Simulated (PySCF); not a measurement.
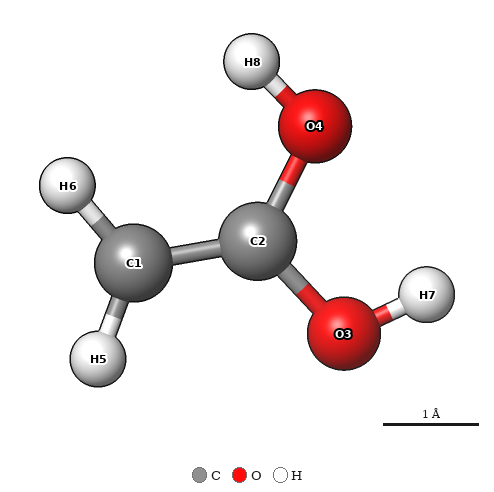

The structure (ball-and-stick view, seen on its broad side; atoms are numbered from 1 in the order of the input).

**Run report: C$_{2}$H$_{4}$O$_{2}$ (charge +1), single-point calculation**

The run: single-point calculation of C$_{2}$H$_{4}$O$_{2}$, charge +1, multiplicity 2. Method and program: HF/aug-cc-pVDZ, UHF (PySCF 2.14.0).

The geometry is that of the parent species in another charge or spin state. The geometry comes from this level: PBE0-D4/def2-TZVP.

**Output**
```
PySCF version 2.14.0

[INPUT] num. atoms = 8
[INPUT] num. electrons = 31
[INPUT] charge = 1
[INPUT] spin (= nelec alpha-beta = 2S) = 1
[INPUT] symmetry False subgroup None
[INPUT] Mole.unit = angstrom
[INPUT] Symbol           X                Y                Z      unit          X                Y                Z       unit  Magmom
[INPUT]  1 C     -0.861900000000   0.309200000000  -0.656600000000 AA   -1.628754946763   0.584303317716  -1.240794173389 Bohr   0.0
[INPUT]  2 C      0.226400000000   0.062700000000   0.067600000000 AA    0.427833994602   0.118485828010   0.127745486021 Bohr   0.0
[INPUT]  3 O      1.269600000000   0.899800000000   0.139400000000 AA    2.399196287748   1.700375566884   0.263427821764 Bohr   0.0
[INPUT]  4 O      0.450100000000  -1.036800000000   0.824600000000 AA    0.850565728667  -1.959268045949   1.558268162316 Bohr   0.0
[INPUT]  5 H     -0.934000000000   1.223000000000  -1.225100000000 AA   -1.765004200344   2.311135050343  -2.315103475205 Bohr   0.0
[INPUT]  6 H     -1.679700000000  -0.396100000000  -0.683800000000 AA   -3.174172971432  -0.748520517940  -1.292194723978 Bohr   0.0
[INPUT]  7 H      1.929700000000   0.505200000000   0.718800000000 AA    3.646604502573   0.954689638130   1.358335138337 Bohr   0.0
[INPUT]  8 H     -0.308000000000  -1.624300000000   0.759300000000 AA   -0.582035646366  -3.069482144131   1.434869046382 Bohr   0.0

nuclear repulsion = 122.388602317632
number of shells = 52
number of NR pGTOs = 184
number of NR cGTOs = 128
basis = aug-cc-pvdz
ecp = {}

******** <class 'pyscf.df.df_jk.DFUHF'> ********
method = DFUHF
initial guess = minao
damping factor = 0
level_shift factor = 0
DIIS = <class 'pyscf.scf.diis.CDIIS'>
diis_start_cycle = 1
diis_space = 8
diis_damp = 0
SCF conv_tol = 1e-10
SCF conv_tol_grad = None
SCF max_cycles = 50
direct_scf = False
number electrons alpha = 16  beta = 15
Set gradient conv threshold to 1e-05
******** <class 'pyscf.df.df.DF'> ********
auxbasis = def2-universal-jkfit
init E= -228.588069785603
  alpha nocc = 16  HOMO = -0.214025080397898  LUMO = 0.0218759716683534
  beta  nocc = 15  HOMO = -0.464347110338851  LUMO = -0.214025080397898

WARN: HOMO -0.214025080397898 >= LUMO -0.214025080397898

cycle= 1 E= -227.36802036207  delta_E= 1.22  |g|= 0.537  |ddm|= 2.71
  alpha nocc = 16  HOMO = -0.747229838617299  LUMO = -0.128320755503856
  beta  nocc = 15  HOMO = -0.7518800179719  LUMO = -0.353874471413394
  HOMO = -0.747229838617  LUMO = -0.353874471413  gap/eV = 10.70374
cycle= 2 E= -227.483724784082  delta_E= -0.116  |g|= 0.293  |ddm|= 0.902
  alpha nocc = 16  HOMO = -0.684431051938007  LUMO = -0.115286263823545
  beta  nocc = 15  HOMO = -0.761897351688937  LUMO = -0.257756811025419
  HOMO = -0.684431051938  LUMO = -0.257756811025  gap/eV = 11.61040
cycle= 3 E= -227.518677993812  delta_E= -0.035  |g|= 0.0609  |ddm|= 0.402
  alpha nocc = 16  HOMO = -0.676932780731812  LUMO = -0.111598734956713
  beta  nocc = 15  HOMO = -0.739035281648361  LUMO = -0.237993782810891
  HOMO = -0.676932780732  LUMO = -0.237993782811  gap/eV = 11.94414
cycle= 4 E= -227.52070684109  delta_E= -0.00203  |g|= 0.0174  |ddm|= 0.117
  alpha nocc = 16  HOMO = -0.684737483281161  LUMO = -0.11179698350401
  beta  nocc = 15  HOMO = -0.746175206858869  LUMO = -0.24024707181863
  HOMO = -0.684737483281  LUMO = -0.240247071819  gap/eV = 12.09520
cycle= 5 E= -227.521007344056  delta_E= -0.000301  |g|= 0.00696  |ddm|= 0.0395
  alpha nocc = 16  HOMO = -0.686209098440027  LUMO = -0.111886092574498
  beta  nocc = 15  HOMO = -0.74639655036714  LUMO = -0.238983504329424
  HOMO = -0.68620909844  LUMO = -0.238983504329  gap/eV = 12.16963
cycle= 6 E= -227.521095149321  delta_E= -8.78e-05  |g|= 0.00363  |ddm|= 0.021
  alpha nocc = 16  HOMO = -0.687245296712948  LUMO = -0.111855772387952
  beta  nocc = 15  HOMO = -0.747836621994951  LUMO = -0.238654166169786
  HOMO = -0.687245296713  LUMO = -0.23865416617  gap/eV = 12.20679
cycle= 7 E= -227.521123368528  delta_E= -2.82e-05  |g|= 0.00141  |ddm|= 0.0149
  alpha nocc = 16  HOMO = -0.68764983744314  LUMO = -0.111845973922835
  beta  nocc = 15  HOMO = -0.74810659486417  LUMO = -0.238659032171321
  HOMO = -0.687649837443  LUMO = -0.238659032171  gap/eV = 12.21766
cycle= 8 E= -227.52112836434  delta_E= -5e-06  |g|= 0.000564  |ddm|= 0.00682
  alpha nocc = 16  HOMO = -0.687593935279645  LUMO = -0.111840259101471
  beta  nocc = 15  HOMO = -0.748237700499409  LUMO = -0.238582463927103
  HOMO = -0.68759393528  LUMO = -0.238582463927  gap/eV = 12.21822
cycle= 9 E= -227.521129033882  delta_E= -6.7e-07  |g|= 0.000191  |ddm|= 0.00251
  alpha nocc = 16  HOMO = -0.687607956469167  LUMO = -0.11183634743717
  beta  nocc = 15  HOMO = -0.748234111698191  LUMO = -0.23860269641177
  HOMO = -0.687607956469  LUMO = -0.238602696412  gap/eV = 12.21806
cycle= 10 E= -227.521129105115  delta_E= -7.12e-08  |g|= 8.34e-05  |ddm|= 0.00066
  alpha nocc = 16  HOMO = -0.687611344516549  LUMO = -0.111837837714327
  beta  nocc = 15  HOMO = -0.748223219036525  LUMO = -0.238603146741359
  HOMO = -0.687611344517  LUMO = -0.238603146741  gap/eV = 12.21814
cycle= 11 E= -227.521129119304  delta_E= -1.42e-08  |g|= 5.91e-05  |ddm|= 0.000188
  alpha nocc = 16  HOMO = -0.687610607199059  LUMO = -0.111836893171392
  beta  nocc = 15  HOMO = -0.748214041537479  LUMO = -0.238600744427562
  HOMO = -0.687610607199  LUMO = -0.238600744428  gap/eV = 12.21818
cycle= 12 E= -227.521129125907  delta_E= -6.6e-09  |g|= 3.4e-05  |ddm|= 0.000121
  alpha nocc = 16  HOMO = -0.687614667787173  LUMO = -0.11183600790114
  beta  nocc = 15  HOMO = -0.748198795288019  LUMO = -0.238602992925865
  HOMO = -0.687614667787  LUMO = -0.238602992926  gap/eV = 12.21823
cycle= 13 E= -227.521129130242  delta_E= -4.33e-09  |g|= 1.75e-05  |ddm|= 0.00013
  alpha nocc = 16  HOMO = -0.687613531249027  LUMO = -0.111835548804716
  beta  nocc = 15  HOMO = -0.748193645896037  LUMO = -0.238602356034516
  HOMO = -0.687613531249  LUMO = -0.238602356035  gap/eV = 12.21822
cycle= 14 E= -227.521129131208  delta_E= -9.67e-10  |g|= 7.98e-06  |ddm|= 7.75e-05
  alpha nocc = 16  HOMO = -0.687613283264599  LUMO = -0.11183539808995
  beta  nocc = 15  HOMO = -0.74819098715265  LUMO = -0.238602449794811
  HOMO = -0.687613283265  LUMO = -0.238602449795  gap/eV = 12.21821
cycle= 15 E= -227.521129131327  delta_E= -1.19e-10  |g|= 3.02e-06  |ddm|= 2.49e-05
  alpha nocc = 16  HOMO = -0.687613258484479  LUMO = -0.111835335857077
  beta  nocc = 15  HOMO = -0.748191399915125  LUMO = -0.238602721382206
  HOMO = -0.687613258484  LUMO = -0.238602721382  gap/eV = 12.21820
cycle= 16 E= -227.521129131347  delta_E= -1.98e-11  |g|= 1.41e-06  |ddm|= 9.66e-06
  alpha nocc = 16  HOMO = -0.687613160293195  LUMO = -0.111835333622114
  beta  nocc = 15  HOMO = -0.748191260798467  LUMO = -0.238602546833518
  HOMO = -0.687613160293  LUMO = -0.238602546834  gap/eV = 12.21820
```

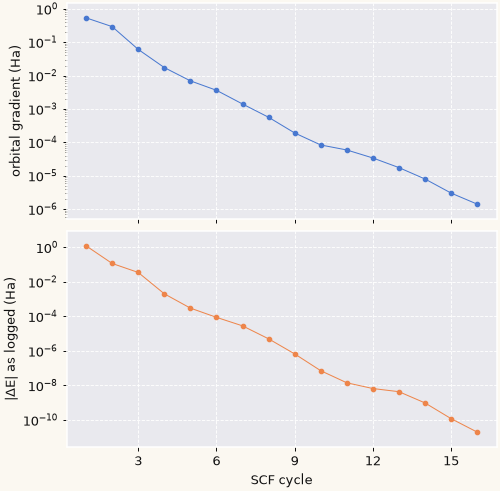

Convergence of the self-consistent field: orbital gradient and size of the energy change against the SCF cycle. The residual falls at every step.

```
Extra cycle  E= -227.521129131352  delta_E= -4.49e-12  |g|= 9.02e-07  |ddm|= 2.41e-06
converged SCF energy = -227.521129131352  <S^2> = 0.76015968  2S+1 = 2.010134
total energy: -227.52112913 hartree
```

The run was set up as follows.

**Input file (run.py)**
```python
from pyscf import gto

molecule = gto.Mole()
molecule.atom = [
    ('C', (-0.861900, 0.309200, -0.656600)),
    ('C', (0.226400, 0.062700, 0.067600)),
    ('O', (1.269600, 0.899800, 0.139400)),
    ('O', (0.450100, -1.036800, 0.824600)),
    ('H', (-0.934000, 1.223000, -1.225100)),
    ('H', (-1.679700, -0.396100, -0.683800)),
    ('H', (1.929700, 0.505200, 0.718800)),
    ('H', (-0.308000, -1.624300, 0.759300)),
]
molecule.max_memory = 1860
molecule.spin = 1
molecule.verbose = 4
molecule.charge = 1
molecule.basis = 'aug-cc-pvdz'
molecule.build()

mf = molecule.UHF()
mf = mf.density_fit(auxbasis='def2-universal-jkfit')
mf.conv_tol = 1e-10
mf.kernel()
if not mf.converged:
    mf = mf.newton().run(mf.mo_coeff, mf.mo_occ)

etot = mf.e_tot
print(f'total energy: {etot:.8f} hartree')
```

Run as:
```bash
OMP_NUM_THREADS=1 python run.py
```

**Results in brief**

- outcome: converged
- total energy: −227.521129 hartree
- basis functions: 128
- ⟨S²⟩: 0.760
- hardware: 1 thread of Arm Neoverse V2, 24 GiB of memory available, shared host
- wall time: 3.3 s
- peak memory: 0.2 GiB

**Notes**

Also noted for this run: dipole of an ion depends on the origin; the logged alpha LUMO, the gap or both are in doubt.
